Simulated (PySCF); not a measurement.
# C$_{6}$H$_{8}$OSi (SMILES C=C1C=C(O[SiH3])C1=C): what the fields show

```yaml
atoms:
  - { symbol: C, position_ang: [-2.6109, -1.3057, -0.2262] }
  - { symbol: C, position_ang: [-1.4271, -0.7264, -0.1244] }
  - { symbol: C, position_ang: [-0.0277, -1.1586, 0.0057] }
  - { symbol: C, position_ang: [0.4217, 0.1212, 0.0355] }
  - { symbol: O, position_ang: [1.5976, 0.7197, 0.1385] }
  - { symbol: Si, position_ang: [3.1202, 0.1397, 0.2828] }
  - { symbol: C, position_ang: [-0.9380, 0.6878, -0.0923] }
  - { symbol: C, position_ang: [-1.4769, 1.8922, -0.1516] }
  - { symbol: H, position_ang: [-2.7185, -2.3769, -0.2266] }
  - { symbol: H, position_ang: [-3.5123, -0.7247, -0.3121] }
  - { symbol: H, position_ang: [0.4463, -2.1197, 0.0560] }
  - { symbol: H, position_ang: [3.2392, -0.6651, 1.4985] }
  - { symbol: H, position_ang: [3.8362, 1.4032, 0.3385] }
  - { symbol: H, position_ang: [3.4566, -0.6838, -0.8785] }
  - { symbol: H, position_ang: [-0.8732, 2.7828, -0.1051] }
  - { symbol: H, position_ang: [-2.5408, 2.0232, -0.2501] }
```

Geometry: GFN2-xTB.

Theory: PBE0/pcSseg-1, SCF density, gas phase, non-relativistic in PySCF.

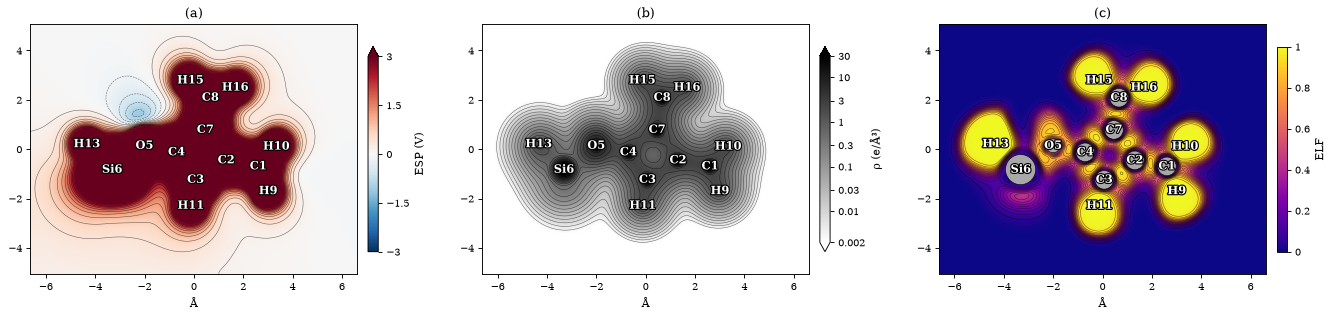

Figure 1. (a) electrostatic potential; (b) electron density; (c) ELF on the plane of atoms O5, Si6 and H13. Grey discs cover the atomic cores in the ELF map.

Describe what can be read from this map.

The plane passes through C, O, Si and H nuclei. C–C (1.32 Å): ρ at the midpoint is about 2.3 e/Å³; the ELF peaks at about 0.95 between the atoms: a multiple bond. C–O (1.32 Å): ρ is about 2.4 e/Å³ halfway; the ELF peaks at about 0.90 between the atoms (a polar covalent bond). Si–O (1.64 Å): ρ is about 1.1 e/Å³ halfway; the ELF peaks at about 0.90 between the atoms; a shared but strongly polarised pair. C–H (1.07 Å): ρ at the midpoint is about 2 e/Å³; the ELF climbs to about 1 towards the hydrogen, as it does in any bond to H; an ordinary covalent bond to hydrogen. C–C (1.47 Å): ρ is about 1.8 e/Å³ halfway; the ELF peaks at about 0.95 between the atoms; a covalent bond. The ELF also peaks beside O5, away from the bonds: lone-pair regions. In this plane, outside the dense part of the molecule, the potential is most negative (−1.1 V) near O5.

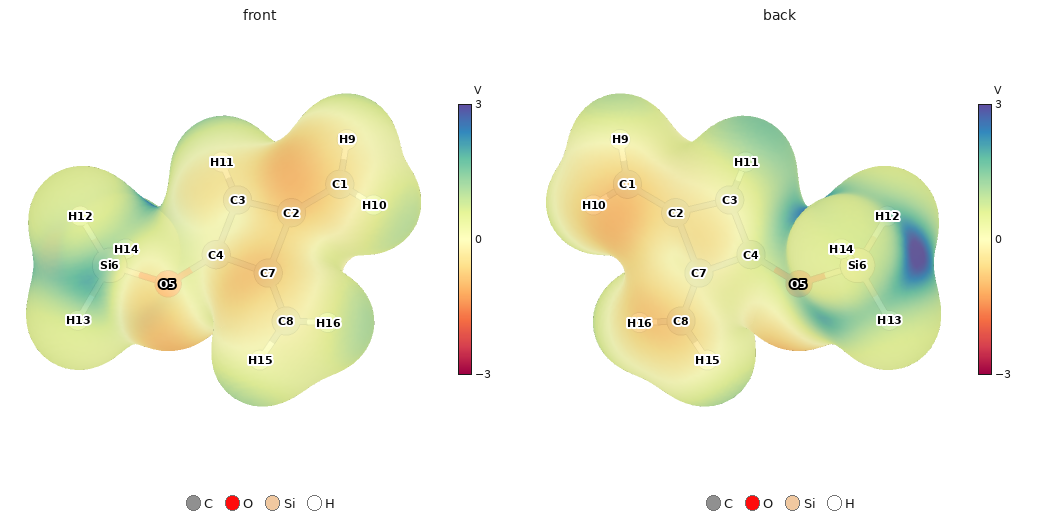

Figure 2. The molecular electrostatic potential painted on the density surface at 0.004 e/bohr³, seen from the front and from behind; the colour scale runs from red (negative) to blue (positive).

Which sites attract a positive test charge, and which a negative one?

A positive charge is drawn to the negative regions and a negative charge to the positive ones. The most negative region (about −1.0 V, or −23 kcal/mol for a unit charge) lies over the π face of C1 and C2, the most positive (about +2.9 V, or +67 kcal/mol for a unit charge) over Si6.

What dipole moment does the calculation give?

Its dipole moment is 1.88 D.

Timing: the PBE0/pcSseg-1 NMR shielding run behind this (16 atoms in its input) took 31 s of wall time on one thread of Arm Neoverse V1, with a peak memory of 0.96 GiB. The host was shared, so the time is rough.
